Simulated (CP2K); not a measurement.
Consider isocyanoethylene at its PBE geometry (Å).

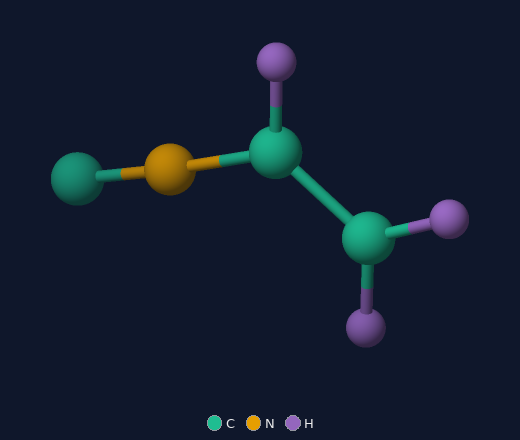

The molecule (carbon teal, nitrogen orange, hydrogen purple).

```xyz
7

C     0.2673   -0.1703    2.5037
N     0.1879    0.0876    1.3485
C     0.1161    0.4553    0.0188
C    -0.2174   -0.3944   -0.9601
H     0.3554    1.5028   -0.1669
H    -0.2560   -0.0442   -1.9892
H    -0.4533   -1.4368   -0.7547
```

Method: CP2K XAS_TDP, all-electron GAPW, PBEh(45%), aug-cc-pVDZ, TDA, GW2X-corrected core level, no relativity.

Question: Predict the bright core excitations at the N K edge.

Leading lines: N2 401.93 eV. The leading line of an atom is its first one with 35 % of the strongest within 2.5 eV of its lowest line over the strength cut. Core ionisation energies at this level: N2 406.99 eV.

The first six lines of each atom with a strength over 0.0015:

| atom | energy (eV) | states | strength, one atom | above the computed threshold |
| --- | --- | --- | --- | --- |
| N2 (bonded to 2 C) | 401.93 | 1 | 0.0228 |  |
|  | 402.19 | 1 | 0.0395 |  |
|  | 404.43 | 1 | 0.0250 |  |
|  | 406.86 | 2 | 0.0101 |  |
|  | 407.77 | 1 | 0.0023 | yes |
|  | 407.97 | 1 | 0.0032 | yes |

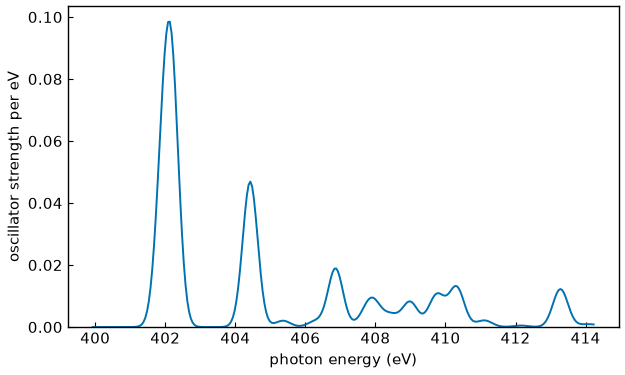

All atoms added, broadened by 0.5 eV.

Lines are vertical, at one geometry, with no vibrational structure. GW2X ionisation energies and lines can be off by 1 to 2 eV either way, and a good line position may hide errors that cancel. These values hold no scalar relativity, about 0.2 eV for N 1s. Rydberg lines, and the discretised continuum above threshold, depend on the basis and the box.

The run (CP2K, core-level spectrum, PBEh(45%), all-electron, C3H3N, 7 atoms, basis aug-cc-pVDZ) took 12 s on 2 threads of Arm Neoverse V2, shared host.

[Banner, clock and machine lines of the logs are left out without a mark of their own.]

[Logs are printed without paths, hosts, clocks, repeated set-up lines and the standing remarks that a program may print on its own settings, such as how far it seeks lower states.]

[Hosts, paths, dates, database ids (printed as entryN), source tags and the programs' standing remarks are cut or masked in the printed files.]
